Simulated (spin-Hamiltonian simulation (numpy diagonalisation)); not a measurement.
# Cr³⁺: a simulated EPR spectrum

This powder spectrum is simulated, not measured: a spin Hamiltonian for Cr³⁺ with chosen parameters was diagonalised for many field directions at 9.8 GHz.

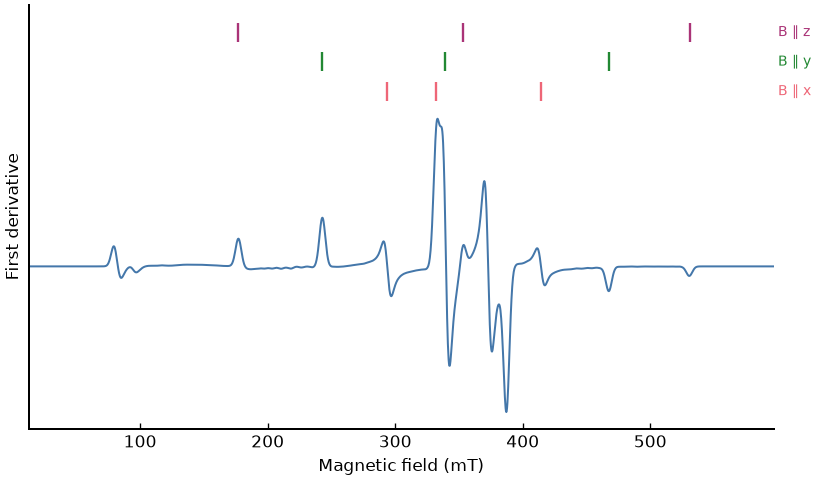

Parameters: spin S = 3/2; g = 1.9803; D = −2460 MHz; E = −246 MHz; A(⁵³Cr) = 47.2 MHz for the 9.5 % of Cr atoms that are ⁵³Cr; line width 4.5 mT from peak to peak.

The marks above the curve show where single crystallites absorb with the field along the named axis, hyperfine splitting left out. |D| is a sizeable part of the microwave quantum (2.46 GHz against 9.8 GHz), so many lines appear far from the 354 mT that g alone would give: the marked ones lie between 177 and 531 mT. Peaks without a mark come from field directions between the axes.
